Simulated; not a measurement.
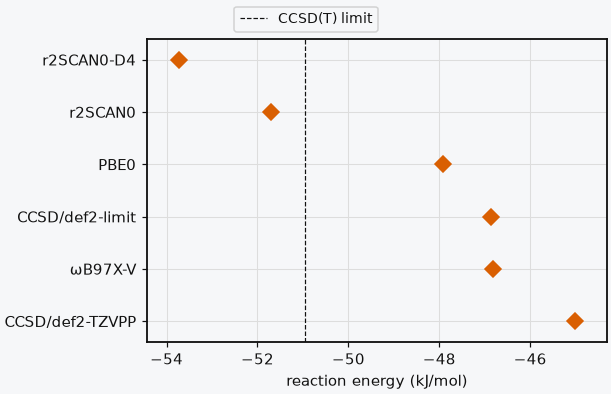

Electronic reaction energy of GaH₃ ([GaH3]) + H₂Se ([SeH2]) → GaH₅Se ([GaH3-][SeH2+]) (SMILES in brackets) at several levels (functionals in def2-TZVPP unless a basis is named), isolated molecules at PBE0-D4 triple-zeta geometries, minima by their frequencies, no zero-point or thermal terms. The line is frozen-core CCSD(T) at the basis limit (MP2 extrapolated from triple and quadruple zeta, plus CCSD(T) less MP2 in a smaller set). No dispersion term is added to r2SCAN0 and PBE0. The distance of CCSD/def2-TZVPP to the limit includes basis error.

Q: Which level comes closest to the line (CCSD(T) limit), and which misses most?

A: Closest r2SCAN0 (−51.7 kJ/mol), against −50.9 kJ/mol; farthest CCSD/def2-TZVPP (−45.0 kJ/mol).

Q: What do zero-point energy and temperature add?

A: Zero-point change 9.8 kJ/mol; at 298.15 K and 1 bar the CCSD(T) limit plus thermal terms gives an enthalpy of reaction of −43.9 and a free energy of −10.5 kJ/mol (harmonic PBE0-D4 modes, ideal gas).

Known limits of this run: no scalar relativity up to krypton; outer-core shells are correlated without core-valence functions, which makes the correlated values less sure.
